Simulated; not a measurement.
## Rutile SnO2, size series (96 atoms) in motion

Aim: follow rutile SnO2, size series (96 atoms) for a short time with forces from DFT, then look at structure and electrons in the last frame.

Program: an electronic-structure code. Level of theory: Kohn-Sham DFT, PBE, PAW (set soft_2), plane waves. Results are calculated unless marked as measured.

**1. The starting structure**

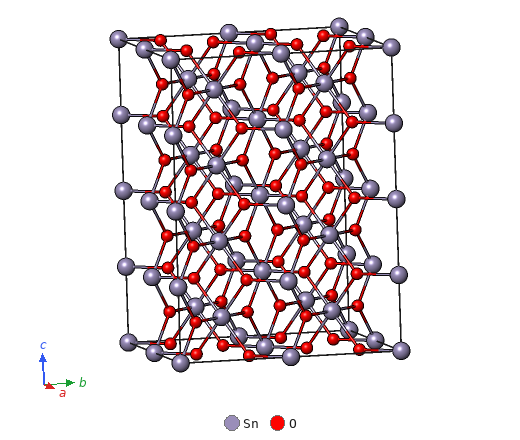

The cell as given, slightly off an axis (tin purple, oxygen red). Some periodic images of atoms are drawn too.

The cell holds 96 atoms: 32 Sn and 64 O. Its edges and angles: a = 9.474 Å, b = 9.474 Å, c = 12.744 Å, α = 90.0°, β = 90.0°, γ = 90.0°. It derives from SnO2 (rutile), repeated 2×2×4. Rutile SnO2 (cell 4.737, 4.737, 3.186, 90, 90, 90), 2 x 2 x 4 conventional cells; ideal positions.

What the set-up can't give: Only the Γ point is sampled, in a cell whose shortest periodic width is 9 Å.

**2. Dynamics started at 600 K**

Without a thermostat the total energy must stay constant, which tests forces and time step. The time step is 1.0 fs.

input.yaml reads:

```yaml
crystal:
  lattice:
    - [9.474, 0.0, 0.0]
    - [0.0, 9.474, 0.0]
    - [0.0, 0.0, 12.744]
  atoms:
    - { symbol: Sn, position: [0.0, 0.0, 0.0] }
    - { symbol: Sn, position: [0.25, 0.25, 0.125] }
    - { symbol: O, position: [0.1535, 0.1535, 0.0] }
    - { symbol: O, position: [0.3465, 0.3465, 0.0] }
    [... 86 atom lines left out ...]
    - { symbol: Sn, position: [0.5, 0.5, 0.75] }
    - { symbol: Sn, position: [0.75, 0.75, 0.875] }
    - { symbol: O, position: [0.6535, 0.6535, 0.75] }
    - { symbol: O, position: [0.8465, 0.8465, 0.75] }
    - { symbol: O, position: [0.5965, 0.9035, 0.875] }
    - { symbol: O, position: [0.9035, 0.5965, 0.875] }
kpoints:
  mp_grid: { grid: [1, 1, 1] }
hamiltonian:
  xc: pbe
scf:
  occupations: { method: fixed }
output:
  forces: true
  stress: true
md:
  timestep: 1.0
  n_steps: 150
  ensemble: nve
  temperature: 600
  initial_velocities: maxwell_boltzmann
  seed: 8427
```

The run is started by

```bash
dft run input.yaml --threads 4 --pin off --max-ram 8192MiB --backend cpu --events-out ev --progress --plain --runs-dir out
```

Run time: 27 min. Hardware: 4 threads of Arm Neoverse V2, shared host; peak memory 1.9 GiB.

The program notes that the SCF threshold is loose for the stress and it switched symmetry off.

The trajectory, sampled:

```tsv
time (fs)	T (K)	potential (meV/atom)	conserved (meV/atom)
0.0	600	0.0	0.00
10.0	318	36.2	0.11
20.0	290	39.7	0.06
30.0	283	40.6	0.06
40.0	192	52.3	0.09
50.0	271	42.1	0.07
60.0	331	34.5	0.06
70.0	300	38.5	0.07
80.0	281	40.8	0.08
90.0	299	38.6	0.07
100.0	280	41.0	0.08
110.0	308	37.4	0.06
120.0	254	44.4	0.08
130.0	298	38.7	0.07
140.0	337	33.7	0.06
150.0	304	38.0	0.08
```

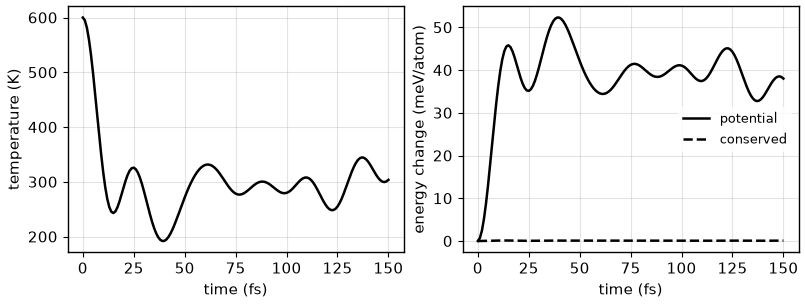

Temperature and energies against time.

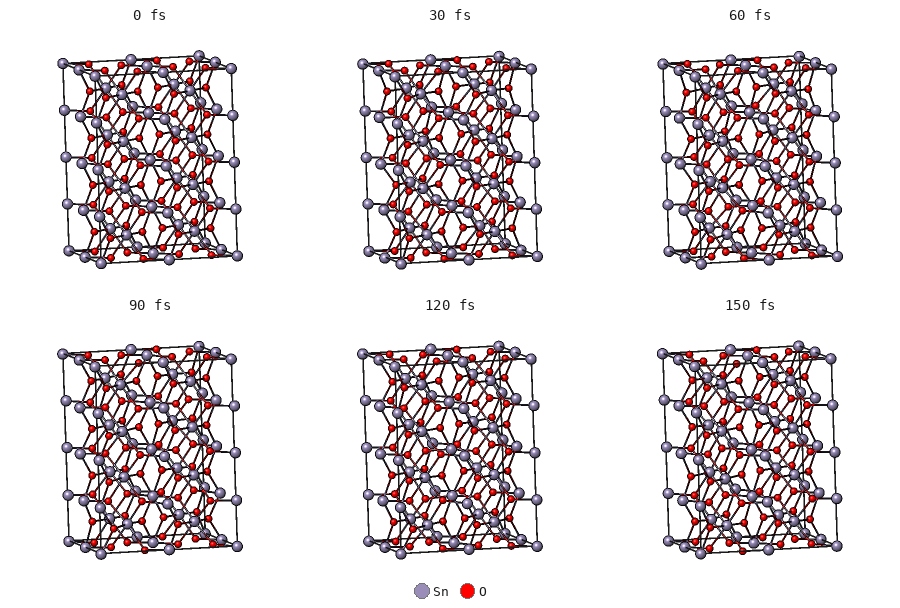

6 frames of the run.

Mean square displacement from the first frame to the last: Sn 0.0069 Å², O 0.013 Å².

Table of mean square displacement by time lag:

```tsv
time lag (fs)	O (Å²)	Sn (Å²)
1.0	4.8e-5	5.7e-6
4.0	7.6e-4	9.0e-5
10.0	0.00435	5.4e-4
13.0	0.00691	8.9e-4
19.0	0.0126	0.00179
22.0	0.0153	0.00231
25.0	0.0177	0.00287
31.0	0.0214	0.00405
34.0	0.0227	0.00466
41.0	0.0244	0.00605
44.0	0.0250	0.00663
50.0	0.0265	0.00773
53.0	0.0276	0.00825
56.0	0.0289	0.00874
62.0	0.0322	0.00966
65.0	0.0340	0.0101
71.0	0.0373	0.0108
75.0	0.0390	0.0112
```

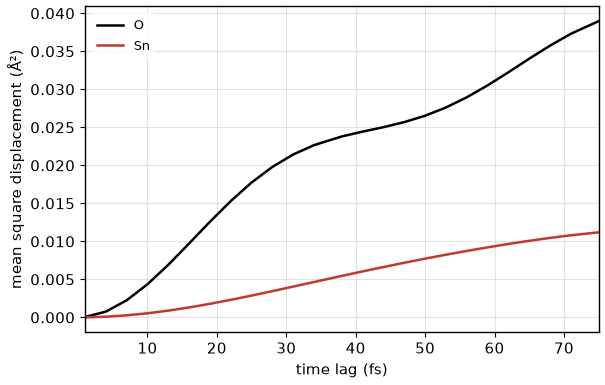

Mean square displacement against time lag.

Over the second half of 150 fs the temperature averages 294 K with swings of 23 K r.m.s. The conserved energy stays within 0.12 meV/atom. From first frame to last O has the largest mean square displacement, 0.013 Å² at the end; the farthest move is 0.24 Å. The mean temperature of 294 K lies well off the 600 K of the input: without a thermostat, part of the starting kinetic energy flows into potential energy (about half from a start near a minimum). The run spans 0.15 ps, too short for its means to be equilibrium values.

**3. Structure statistics late in the run**

The g(r) is a mean over the second half; what follows it is taken at the last frame.

Density 7.00 g/cm³, 11.92 Å³ an atom.

Mean of 14 frames. Pair distribution functions g(r), in bins of 0.2 Å:

```tsv
r (Å)	total	O-O	O-Sn	Sn-Sn
1.90	0.48	0.00	1.07	0.00
2.10	3.99	0.00	8.97	0.00
2.30	0.02	0.00	0.04	0.00
2.50	0.19	0.42	0.00	0.00
2.70	0.68	1.52	0.00	0.00
2.90	2.22	4.99	0.00	0.00
3.10	0.99	1.79	0.00	1.79
3.30	0.63	1.02	0.14	1.01
3.50	0.73	0.52	1.03	0.33
3.70	1.82	0.15	2.09	7.39
3.90	0.50	0.03	0.96	0.55
4.10	1.06	1.16	1.22	0.00
4.30	0.80	0.08	1.71	0.00
4.50	0.41	0.52	0.32	0.32
4.70	1.60	1.48	1.77	1.43
4.90	1.48	1.02	2.13	0.76
5.10	0.91	1.77	0.27	0.03
5.30	0.83	1.86	0.00	0.00
5.50	0.69	0.88	0.54	0.49
5.70	1.53	1.25	1.37	3.32
5.90	1.26	1.09	0.99	3.01
6.10	0.94	0.71	1.40	0.02
6.30	0.65	0.26	1.07	0.56
6.50	0.24	0.24	0.25	0.15
6.70	0.95	1.21	0.62	1.25
6.90	0.93	1.11	0.99	0.01
7.10	1.16	0.62	1.97	0.00
7.30	1.60	1.76	1.62	0.86
```

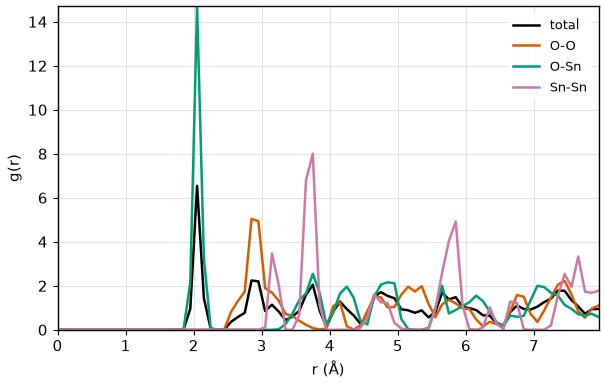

Pair distribution functions.

Bonds by pair of elements; cutoffs follow the first minimum of g(r), held within bounds set by covalent radii, and pairs that aren't listed don't count as bonded:

```tsv
pair A-B	cutoff (Å)	bonds	mean length (Å)	spread (Å)	shortest (Å)	B about A	A about B
O-Sn	2.52	192	2.06	0.047	1.94	3	6
```

How many atoms have how many bonded neighbours:

```tsv
element	mean	3	6
O	3	64	0
Sn	6	0	32
```

Bond angles, per cent of each kind in bins of 5°:

```tsv
angle (°)	O-Sn-O	Sn-O-Sn
70–75	0.2	0.0
75–80	11.0	0.0
80–85	4.4	0.0
85–90	25.8	0.0
90–95	22.3	0.0
95–100	7.7	11.5
100–105	6.9	20.3
105–110	1.7	1.6
110–115	0.0	0.0
115–120	0.0	0.0
120–125	0.0	5.2
125–130	0.0	37.5
130–135	0.0	22.9
135–140	0.0	1.0
140–145	0.0	0.0
145–150	0.0	0.0
150–155	0.0	0.0
155–160	0.0	0.0
160–165	0.0	0.0
165–170	0.6	0.0
170–175	6.7	0.0
175–180	12.7	0.0
```

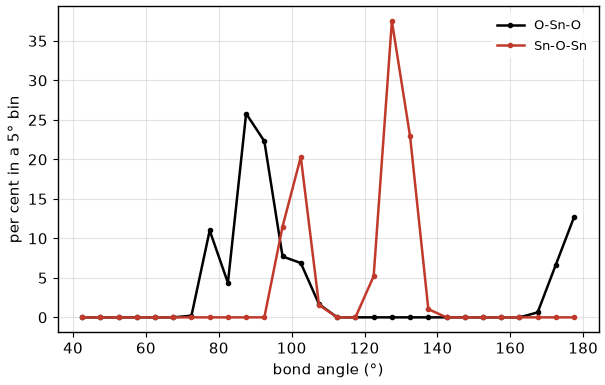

Distributions of the most common bond angles.

Bond angles (no mean is given where the spread exceeds 20°):

```tsv
angle	count	mean (°)	spread (°)
O-Sn-O	480	-	-
Sn-O-Sn	192	120	13.3
```

Rings of the network by King's shortest-path rule, up to 12 atoms, one path for each pair of neighbours; H, halogens, alkali and alkaline-earth atoms are left out, and the last column divides by all other atoms, bonded or not:

```tsv
ring size (atoms)	rings	per network atom
4	32	0.333
6	128	1.33
8	91	0.948
```

For some of the pairs, g(r) has its first main peak near 2.89 Å (O-O) and 2.06 Å (O-Sn). By these cutoffs all O atoms have 3 and all Sn atoms have 6 bonded neighbours. Rings of 6 atoms are the most common (51 % of those counted); sizes run from 4 to 8.

**4. Single point at the last frame**

The last frame is solved again with fuller output, to read the electronic structure of a thermally displaced geometry.

input.yaml reads:

```yaml
crystal:
  lattice:
    - [9.474, 0.0, 0.0]
    - [0.0, 9.474, 0.0]
    - [0.0, 0.0, 12.744]
  atoms:
    - { symbol: Sn, position: [0.00033, 0.99681, 0.99884] }
    - { symbol: Sn, position: [0.25138, 0.25639, 0.12065] }
    - { symbol: O, position: [0.14538, 0.15999, 0.99731] }
    - { symbol: O, position: [0.34656, 0.36134, 0.99718] }
    [... 86 atom lines left out ...]
    - { symbol: Sn, position: [0.5073, 0.50049, 0.75192] }
    - { symbol: Sn, position: [0.74982, 0.75357, 0.87554] }
    - { symbol: O, position: [0.66532, 0.64816, 0.74392] }
    - { symbol: O, position: [0.85111, 0.84578, 0.74795] }
    - { symbol: O, position: [0.58115, 0.89899, 0.87724] }
    - { symbol: O, position: [0.90146, 0.59935, 0.87224] }
kpoints:
  mp_grid: { grid: [1, 1, 1] }
hamiltonian:
  xc: pbe
scf:
  occupations: { method: fixed }
output:
  forces: true
  stress: true
  populations: true
  dos:
    method: { smearing: { sigma: 0.1 } }
    de: 0.1
    projected: { site_lists: { O: [O], Sn: [Sn] } }
  eigenvalues: true
  write_density: true
  write_potential: true
  volumetric_format: npy
  elf: true
```

It took 31 s on 4 threads; peak memory 1.7 GiB.

The run gave:

* free energy: -229081.1639 eV
* free energy per atom: -2386.2621 eV/atom
* SCF cycles: 8
* pressure: 11.46 GPa
* r.m.s. force component: 0.7602 eV/Å
* longest force: 3 eV/Å
* Fermi energy: 9.614 eV
* gap (highest filled to lowest empty level): 1.165 eV
* spilling of the projection: 0.005127

Length of the force by element:

```tsv
element	coordination	atoms	mean length of the force (eV/Å)	spread	least	most
O	all	64	1.14	0.505	0.0827	3.00
Sn	all	32	1.37	0.489	0.411	2.25
```

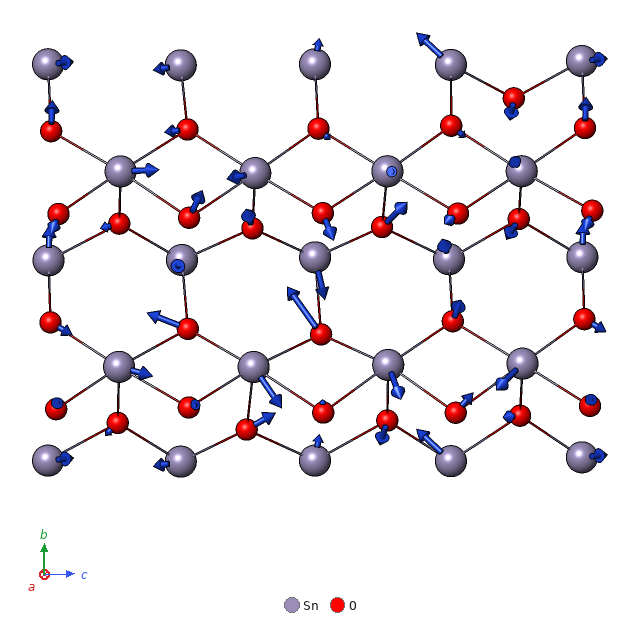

Forces as arrows; the longest in the cell is 3.00 eV/Å. Drawn is a slice 4 Å thick, seen along the normal of the bc plane.

Löwdin charges by element (they lack the spilled electrons, 0.044 e an atom on average):

```tsv
element	coordination	atoms	mean charge (e)	spread	least	most
O	all	64	-0.810	0.0036	-0.817	-0.801
Sn	all	32	1.75	0.0118	1.73	1.78
```

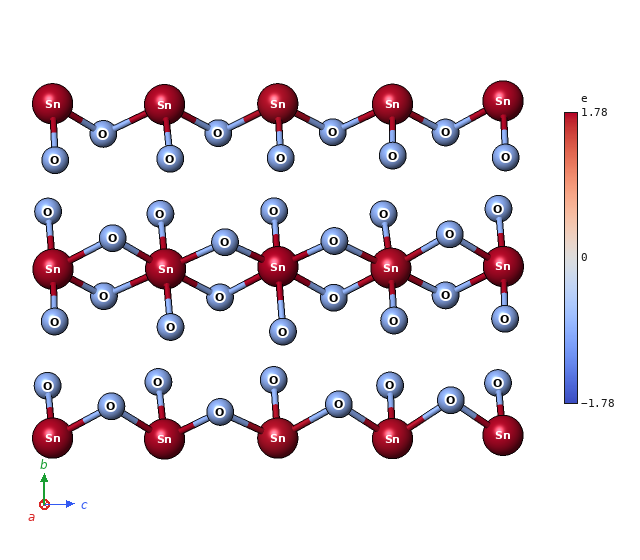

Atoms coloured by Löwdin charge. Drawn is a slice 4 Å thick, seen along the normal of the bc plane.

Density of states as counts of states in windows of 1 eV (from the Fermi level), total and the larger projections:

```tsv
from (eV)	to (eV)	total	O p	Sn s	Sn p
-14	-9	0.0	0.0	0.0	0.0
-9	-8	8.3	4.7	3.1	0.2
-8	-7	10.7	6.3	3.7	0.3
-7	-6	35.0	21.0	10.0	1.5
-6	-5	27.3	19.6	1.4	5.0
-5	-4	31.0	23.6	1.1	5.4
-4	-3	59.7	48.0	0.2	8.7
-3	-2	55.1	47.2	0.7	4.3
-2	-1	87.0	83.1	0.2	1.1
-1	0	68.5	66.9	0.0	0.4
0	1	1.4	1.4	0.0	0.0
1	2	2.0	0.1	1.3	0.0
2	3	0.0	0.0	0.0	0.0
3	4	4.0	1.4	1.7	0.2
4	5	18.9	5.8	8.4	1.9
```

With fixed occupations the program's Fermi level is the highest filled level; weight inside the gap is the broadening of levels at its edges.

Between -22 and -14 eV lie 448 more states.

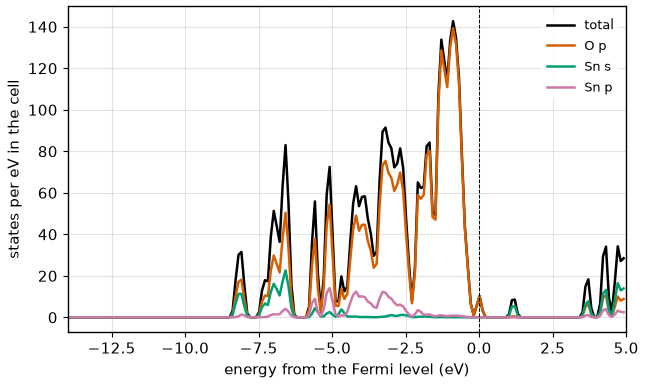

Total and projected density of states, with the broadening of the input.

The levels nearest the highest filled one (over half full), pooled over k-points and spins:

```tsv
level less the highest filled one (eV)	occupation
-0.583	2
-0.557	2
-0.476	2
-0.450	2
-0.378	2
0	2
1.17	0
3.66	0
3.69	0
4.22	0
4.26	0
4.30	0
```

Mean Löwdin charges: O -0.81, Sn +1.75 e (they miss 0.51 % of the electrons, so they add up to more than the cell's charge). The largest share in the top eV of filled states is O p (99 % of the projected weight), and in the lowest eV of empty states Sn s (63 % of the projected weight).

**5. Results**

| Item | Value |
| --- | --- |
| mean temperature, second half | 294.1 K |
| temperature swing, second half | 23.22 K |
| mean pressure, second half | 11.46 GPa |
| slope of the conserved energy against time, by least squares | 0.037 meV/atom/ps |
| free energy per atom | -2386.2621 eV/atom |
| density | 7.001 g/cm³ |
| pressure | 11.46 GPa |
| r.m.s. force component | 0.7602 eV/Å |
| gap (highest filled to lowest empty level) | 1.165 eV |
| wall time of the 2 DFT runs | 27 min |

**Reading.** Over the second half of 150 fs the temperature averages 294 K with swings of 23 K r.m.s. The conserved energy stays within 0.12 meV/atom. The mean temperature of 294 K lies well off the 600 K of the input: without a thermostat, part of the starting kinetic energy flows into potential energy (about half from a start near a minimum). The run spans 0.15 ps, too short for its means to be equilibrium values. By these cutoffs all O atoms have 3 and all Sn atoms have 6 bonded neighbours. Between filled and empty levels lie 1.17 eV at Γ alone; the mesh holds the band edges only if they fold onto it, so the gap at this level can be narrower or closed, while semilocal functionals tend to narrow gaps against experiment.

**Limits.** The pressure of 11 GPa is that of one thermal frame at a volume set beforehand, without the kinetic term.

[Logs are printed without paths, hosts, clocks, repeated set-up lines and the standing remarks that a program may print on its own settings, such as how far it seeks lower states.]

[Hosts, paths, dates, database ids (printed as entryN), source tags and the programs' standing remarks are cut or masked in the printed files.]
